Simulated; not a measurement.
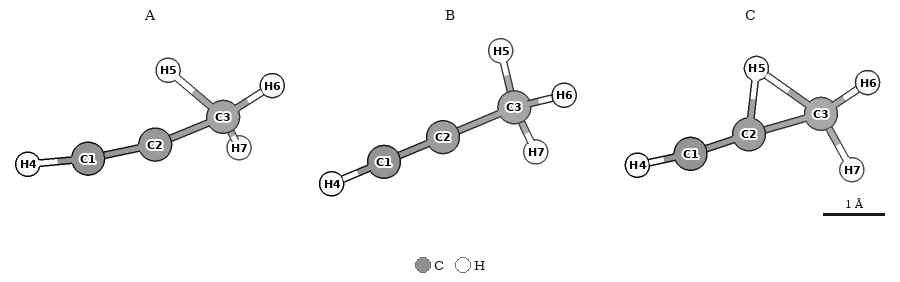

3 geometries from one relaxation of C3H4, in shuffled order. A ball-and-stick model, seen at a tilt.

The run was meant to prepare an end point of a later path (hydrogen shift) calculation, from a guessed geometry; whether the relaxed structure still is that end point isn't judged here.

All numbers below come from an electronic-structure code, RKS PBE0-D4/def2-TZVP. (no spin polarisation; force threshold 0.02 eV/Å; at most 50 steps)

Put them in the order of the run, from the start to the converged end.

C, A, B. They are steps 0, 4, 11, at +110.4 kcal/mol, +30.1 kcal/mol relative to the last. The atom that moves furthest after the best rigid fit is H5 (1.26 Å). Largest moves by element: H 1.26 Å, C 0.27 Å. Near-neighbour distances that change, for instance: C2–H5 1.090 → 2.103 Å, C3–H5 1.465 → 1.092 Å, C3–H7 1.138 → 1.092 Å, C1–H4 1.032 → 1.064 Å. Bonds break: C2–H5 (1.09 → 2.10 Å). Bond angles that change, for instance: C2–C1–H4 174.5° → 180.0°, C1–C2–C3 177.7° → 180.0°, C2–C3–H6 113.1° → 110.9°. Over 11 geometry steps the energy falls by 110.4 kcal/mol. Largest force component: 5.7 eV/Å at the start, 0.0012 eV/Å at the end. Cost: 18 s on 2 threads of Intel(R) Xeon(R) CPU @ 2.80GHz (Skylake/Cascade Lake), on a shared host, peak memory 0.19 GiB.
